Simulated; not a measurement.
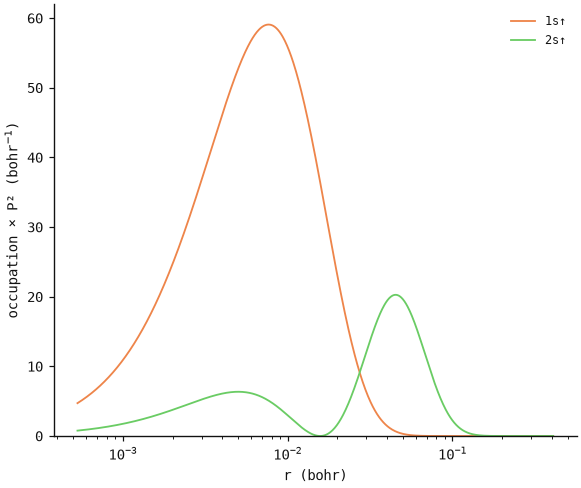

Am⁸⁹⁺ (Z = 95, 6 electrons) in the configuration [He] 2s2 2p2 (high spin). Method: scalar-relativistic Kohn-Sham, SCAN, spin-polarised, spherical densities, finite nucleus; computed with the in-house radial solver.

```
Z 95
configuration [He] 2s2 2p2 3s0 3p0 3d0
relativity scalar-relativistic
functional scan,scan
spin polarised
nucleus finite rms 5.9048 fm
c 137.035999084
```

The plot shows the radial probability densities P² of 2s up and 1s up, each times its occupation.

**Describe it and give its main numbers.**

1s up: outer maximum at 0.00765 bohr, ⟨r⟩ = 0.0130 bohr, 0 nodes, eigenvalue −137.2 keV; 2s up: outer maximum at 0.0452 bohr, ⟨r⟩ = 0.0531 bohr, 1 node, eigenvalue −34.18 keV.

Timing: the run behind this took 0.14 s on one thread (processor not recorded).
